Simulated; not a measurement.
Run report: AcSi, geometry relaxation (part 1 of 2)

The run: geometry relaxation of AcSi (Cmcm, 4 atoms in the cell). Method and program: DFT PBE, scalar-relativistic, plane waves, PAW, no spin polarisation.

The structure was built on a prototype by a generator; it need not be a known phase. It belongs to a series of runs on one base structure; here: volume 31.976 Å³/atom.

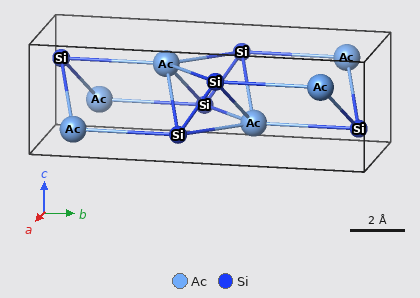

Fig. 1: The input geometry (ball-and-stick view of the cell 2 times as large as that of the calculation, set on its symmetry axes, seen slightly off an axis).

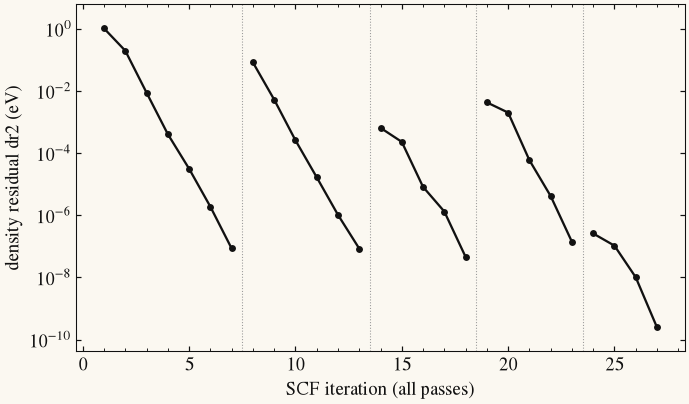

Fig. 2: Convergence of the self-consistent field: density residual dr2 against the SCF iteration. The dotted lines part the SCF passes of the relaxation: geometry steps, rejected trials and re-solves on a re-selected basis. The 5 passes take 4 to 7 iterations each, 27 in all.

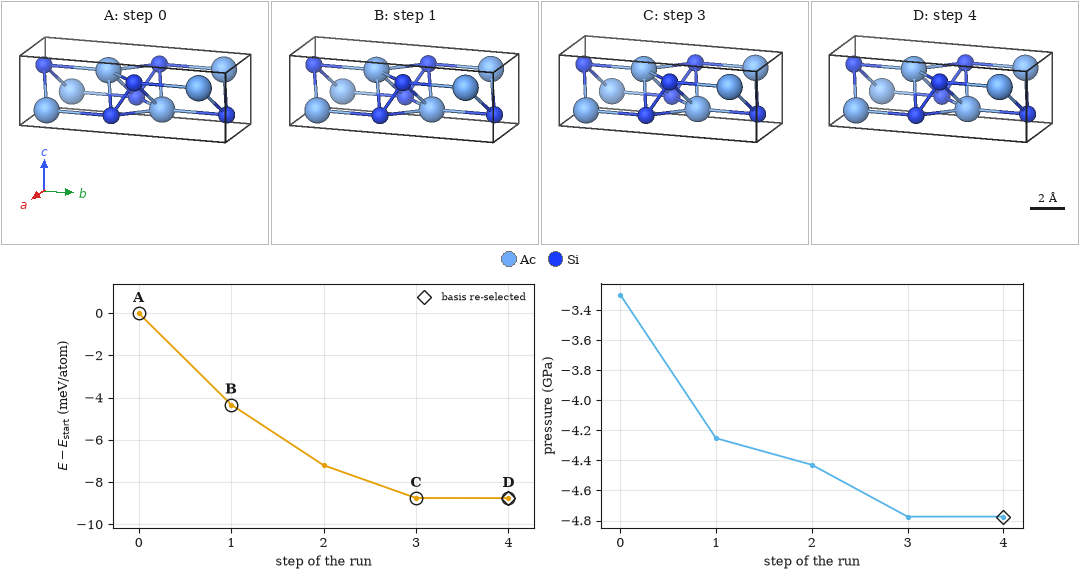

Fig. 3: Frames of the relaxation (ball-and-stick view of the cell 2 times as large as that of the calculation, set on its symmetry axes, seen slightly off an axis) above the curves, on which the letters mark them (the first geometry is step 0 here and step 1 in the log).

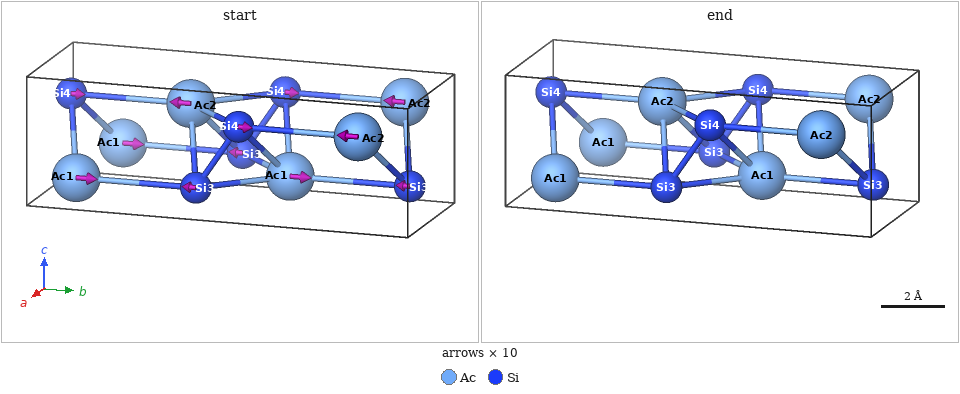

Fig. 4: Before (left) and after (right) the relaxation, at one scale (ball-and-stick view of the cell 2 times as large as that of the calculation, set on its symmetry axes, seen slightly off an axis). The pink arrows give the displacements (without the part carried along by the change of the cell), magnified 10 times. After 3 geometry steps the energy has fallen by 8.8 meV per atom. The largest force component goes from 0.23 to 0.01 eV/Å. The pressure goes from −3.30 to −4.77 GPa. The largest moves relative to the cell, 0.074 Å, are those of Ac1 and Ac2. By element the largest moves are Ac 0.074 Å, Si 0.049 Å. The drawn cell changes at constant volume: a 4.684 → 4.793 Å (+2.3 %), b 12.849 → 12.325 Å (−4.1 %), c 4.250 → 4.330 Å (+1.9 %). Among the contacts that change: Ac1–Si3 4.031 → 3.744 Å, Ac1–Si4 3.305 → 3.365 Å, Si3–Si4 2.564 → 2.619 Å. The space group stays Cmcm (No. 63). A last SCF at the same geometry on a re-selected plane-wave basis shifts the energy by next to nothing (0.0 meV per atom). (Atoms are counted from 1 in the order of the input.)

The input and output of the run follow.

**Input**
```yaml
crystal:
  lattice:
    - [2.3420274978, -6.4246801083, 0.0]
    - [2.3420274978, 6.4246801083, 0.0]
    - [0.0, 0.0, 4.250230937]
  atoms:
    - { symbol: Ac, position: [0.8695308743, 0.1304691257, 0.25] }
    - { symbol: Ac, position: [0.1304691257, 0.8695308743, 0.75] }
    - { symbol: Si, position: [0.5558107049, 0.4441892951, 0.25] }
    - { symbol: Si, position: [0.4441892951, 0.5558107049, 0.75] }
basis:
  ecutwfc: 600
  ecutrho_ratio: 5
kpoints:
  mp_grid: { grid: [4, 4, 4] }
hamiltonian:
  xc: pbe
scf:
  occupations: { method: gaussian, width: 0.05 }
output:
  forces: true
  stress: true
  eigenvalues: true
relax:
  f_tol: 0.04
  max_steps: 40
  cell: { stress_tol: 0.4, fix: [volume] }
```

Launch command:
```bash
dft run input.yaml --threads 2 --pin off --max-ram 3072MiB --backend cpu --events-out ev --progress --plain --runs-dir out
```

**The program's output**
```
Engine: dft, aarch64-unknown-linux-gnu
Pseudopotentials: kind: paw
Pseudopotential: Ac, paw, valence charge 21, recommended cutoff 590 eV (normal), Ac.paw
Pseudopotential: Si, paw, valence charge 4, recommended cutoff 420 eV (normal), Si.paw
Functional definition: PBE
  parameter kappa = 0.804
  parameter beta = 0.06672455060314922
  exchange = pbe_x(kappa = kappa, mu = beta*pi^2/3)
  correlation = pbe_c(beta = beta)
Crystal: 4 atoms, lattice volume = 127.905 Å³
Basis set: ecut = 600 eV, 4277 PW (Γ), exchange–correlation on 128×128×80 points (8 copies of the dense FFT grid, shifted against one another)
Bands: 30, of which v1, the nominal top of the filled ones, is band 25 counted from 1 (24 counted from 0)
Symmetry: 8 space group operations
Space group: Cmcm (ITA 63), of the structure as read, at distance tolerance 5.0e-5 Å
k-points: 21 of 64
Non-local potential: Ac, projectors of the file, l = 0: 3, l = 1: 3, l = 2: 3, l = 3: 3
Non-local potential: Si, projectors of the file, l = 0: 2, l = 1: 2, l = 2: 2
PAW form: soft (Blöchl's): semilocal exchange-correlation on the pseudo side does not see the compensation charge
PAW one-centre angular grid: Ac, 590 points (default); XC on 64 Gauss nodes
PAW one-centre angular grid: Si, 110 points (default); XC on 64 Gauss nodes
Initial density: superposition of atomic densities (chi_scale 0.1, normalization cell, long waves kept (reshape's long-wave potential 0.01 eV rms))
Initial wavefunctions: pseudopotential atomic-orbital guess
Functional: x = pbe(κ = 0.804, μ = 0.2195149727645171), c = pbe(β = 0.06672455060314922)
SCF iter   1: F=—  HF=-33343.143852 eV  |F-HF|=—  |Δ(HF+E_count)|=         —  Δρ=1.76e-2  dr2=1.03e0  ethr=3.10e-3  ⟨swp⟩=10.2  Hψ=3294  notcnv=0
preconditioner: auto → Resta (q_TF=auto, 2.333 Å⁻¹)  ε∞=3.6  [insulator: Δε(μ)=0.111 eV  Ē_g=10.398 eV  σ=0.050 eV  W_gap=0.63  n_scr=26 (ndim 8)  ℏωp=16.7 eV  f_vac=0.000  D(μ)=2.81/eV (n_scr^D=18)  ε∞_Penn≈3.6]
SCF iter   2: F=—  HF=-33342.959228 eV  |F-HF|=—  |Δ(HF+E_count)|=   1.85e-1  Δρ=1.02e-2  dr2=1.97e-1  ethr=2.07e-3  ⟨swp⟩=3.0  Hψ=939  notcnv=0  defer=14
SCF iter   3: F=—  HF=-33342.929987 eV  |F-HF|=—  |Δ(HF+E_count)|=   2.92e-2  Δρ=2.63e-3  dr2=8.80e-3  ethr=3.95e-4  ⟨swp⟩=2.4  Hψ=829  notcnv=0  defer=14
SCF iter   4: F=—  HF=-33342.930494 eV  |F-HF|=—  |Δ(HF+E_count)|=   5.07e-4  Δρ=5.34e-4  dr2=4.07e-4  ethr=1.76e-5  ⟨swp⟩=2.0  Hψ=844  notcnv=0  defer=14
SCF iter   5: F=—  HF=-33342.930523 eV  |F-HF|=—  |Δ(HF+E_count)|=   2.90e-5  Δρ=1.32e-4  dr2=3.14e-5  ethr=8.14e-7  ⟨swp⟩=2.0  Hψ=1140  notcnv=0  defer=14
SCF iter   6: F=—  HF=-33342.930640 eV  |F-HF|=—  |Δ(HF+E_count)|=   1.17e-4  Δρ=3.65e-5  dr2=1.89e-6  ethr=6.28e-8  ⟨swp⟩=3.0  Hψ=1143  notcnv=0  defer=14
SCF iter   7: F=-33342.930641 eV  HF=-33342.930641 eV  |F-HF|=2.21e-8  |Δ(HF+E_count)|=   1.10e-6  Δρ=7.51e-6  dr2=8.54e-8  ethr=2.00e-10  ⟨swp⟩=10.3  Hψ=3646  notcnv=0
SCF 1 converged in 7 iterations: F = -33342.930641 eV  dr2 = 8.54e-8
  greatest PAW one-centre occupation: 0.994 electrons in one spin orbital (limit 2), on the Ac atom at site 1 (counted from 0), in its partial waves of l = 2
relax step   1: F+E_penalty+E_count = -33342.93064087 eV  Δ(F+E_penalty+E_count) = +0.000e0 eV  max|allowed force component| = 2.307e-1 eV/Å  Δτ_max = 0.0000 Å  P = -3.297 GPa  Ω = 127.905 Å³  fix = [volume]  reactions: volume -3.297 GPa  (7 SCF iters, dr2 threshold 1.00e-7 eV, accepted)
Basis set: ecut = 600 eV, 4269 PW (Γ), exchange–correlation on 128×128×80 points (8 copies of the dense FFT grid, shifted against one another)
Initial density: handed on by an earlier stage of this run
Initial wavefunctions: those handed on with the density
iter 1 solved again at ethr=1.64e-4 eV; its pass at ethr=3.10e-3 eV (dr2=8.18e-2 eV) is discarded
SCF iter   1: F=—  HF=-33342.964862 eV  |F-HF|=—  |Δ(HF+E_count)|=         —  Δρ=3.74e-3  dr2=8.30e-2  ethr=1.64e-4  ⟨swp⟩=1.8  Hψ=4330  notcnv=0
preconditioner: auto → Resta (q_TF=auto, 2.333 Å⁻¹)  ε∞=3.6  [insulator: Δε(μ)=0.075 eV  Ē_g=10.318 eV  σ=0.050 eV  W_gap=0.52  n_scr=26 (ndim 8)  ℏωp=16.7 eV  f_vac=0.000  D(μ)=1.60/eV (n_scr^D=8)  ε∞_Penn≈3.6]
SCF iter   2: F=—  HF=-33342.948837 eV  |F-HF|=—  |Δ(HF+E_count)|=   1.60e-2  Δρ=1.63e-3  dr2=5.27e-3  ethr=1.64e-4  ⟨swp⟩=2.8  Hψ=874  notcnv=0
SCF iter   3: F=—  HF=-33342.947869 eV  |F-HF|=—  |Δ(HF+E_count)|=   9.68e-4  Δρ=4.66e-4  dr2=2.59e-4  ethr=1.05e-5  ⟨swp⟩=2.0  Hψ=840  notcnv=0
SCF iter   4: F=—  HF=-33342.947953 eV  |F-HF|=—  |Δ(HF+E_count)|=   8.47e-5  Δρ=1.10e-4  dr2=1.67e-5  ethr=5.17e-7  ⟨swp⟩=2.0  Hψ=876  notcnv=0
SCF iter   5: F=—  HF=-33342.947956 eV  |F-HF|=—  |Δ(HF+E_count)|=   2.42e-6  Δρ=3.08e-5  dr2=1.03e-6  ethr=3.33e-8  ⟨swp⟩=2.7  Hψ=1122  notcnv=0
SCF iter   6: F=-33342.947956 eV  HF=-33342.947956 eV  |F-HF|=7.60e-9  |Δ(HF+E_count)|=   6.69e-8  Δρ=8.63e-6  dr2=8.46e-8  ethr=8.00e-10  ⟨swp⟩=8.5  Hψ=3419  notcnv=0
SCF 2 converged in 6 iterations: F = -33342.947956 eV  dr2 = 8.46e-8
relax step   2: F+E_penalty+E_count = -33342.94795574 eV  Δ(F+E_penalty+E_count) = -1.731e-2 eV  max|allowed force component| = 1.238e-1 eV/Å  Δτ_max = 0.0714 Å  P = -4.252 GPa  Ω = 127.905 Å³  energy of the carried Pulay correction = -4.242e-19 eV  fix = [volume]  reactions: volume -4.252 GPa  (6 SCF iters, dr2 threshold 4.00e-7 eV, accepted)
iter 1 solved again at ethr=1.19e-6 eV; its pass at ethr=3.10e-3 eV (dr2=5.94e-4 eV) is discarded
SCF iter   1: F=—  HF=-33342.959438 eV  |F-HF|=—  |Δ(HF+E_count)|=         —  Δρ=6.19e-4  dr2=6.49e-4  ethr=1.19e-6  ⟨swp⟩=2.6  Hψ=4670  notcnv=0
preconditioner: auto → Kerker (q_TF=auto, 2.333 Å⁻¹)  [metal: Δε(μ)=0.066 eV  Ē_g=10.356 eV  σ=0.050 eV  W_gap=0.48  n_scr=26 (ndim 8)  ℏωp=16.7 eV  f_vac=0.000  D(μ)=1.82/eV (n_scr^D=8)]
SCF iter   2: F=—  HF=-33342.959356 eV  |F-HF|=—  |Δ(HF+E_count)|=   8.16e-5  Δρ=3.69e-4  dr2=2.30e-4  ethr=1.19e-6  ⟨swp⟩=1.1  Hψ=653  notcnv=0
SCF iter   3: F=—  HF=-33342.959444 eV  |F-HF|=—  |Δ(HF+E_count)|=   8.77e-5  Δρ=6.53e-5  dr2=8.18e-6  ethr=4.60e-7  ⟨swp⟩=2.0  Hψ=765  notcnv=0
SCF iter   4: F=—  HF=-33342.959444 eV  |F-HF|=—  |Δ(HF+E_count)|=   9.94e-8  Δρ=1.98e-5  dr2=1.32e-6  ethr=1.64e-8  ⟨swp⟩=2.2  Hψ=855  notcnv=0
SCF iter   5: F=-33342.959444 eV  HF=-33342.959444 eV  |F-HF|=2.48e-8  |Δ(HF+E_count)|=   8.48e-8  Δρ=3.84e-6  dr2=4.58e-8  ethr=8.00e-10  ⟨swp⟩=8.1  Hψ=3287  notcnv=0
SCF 3 converged in 5 iterations: F = -33342.959444 eV  dr2 = 4.58e-8
relax step   3: F+E_penalty+E_count = -33342.95944377 eV  Δ(F+E_penalty+E_count) = -1.149e-2 eV  max|allowed force component| = 6.208e-2 eV/Å  Δτ_max = 0.0136 Å  P = -4.429 GPa  Ω = 127.905 Å³  energy of the carried Pulay correction = +8.483e-19 eV  fix = [volume]  reactions: volume -4.429 GPa  (5 SCF iters, dr2 threshold 4.00e-7 eV, accepted)
Basis set: ecut = 600 eV, 4249 PW (Γ), exchange–correlation on 128×128×80 points (8 copies of the dense FFT grid, shifted against one another)
iter 1 solved again at ethr=8.34e-6 eV; its pass at ethr=3.10e-3 eV (dr2=4.17e-3 eV) is discarded
```

Run time: a run of the PBE fixed-volume relaxation behind this (4 atoms in its input) took 26 s (wall time) on 2 threads of Arm Neoverse V1, with a peak memory of 0.73 GiB. The host was shared, so the time is rough. The program was a development build.
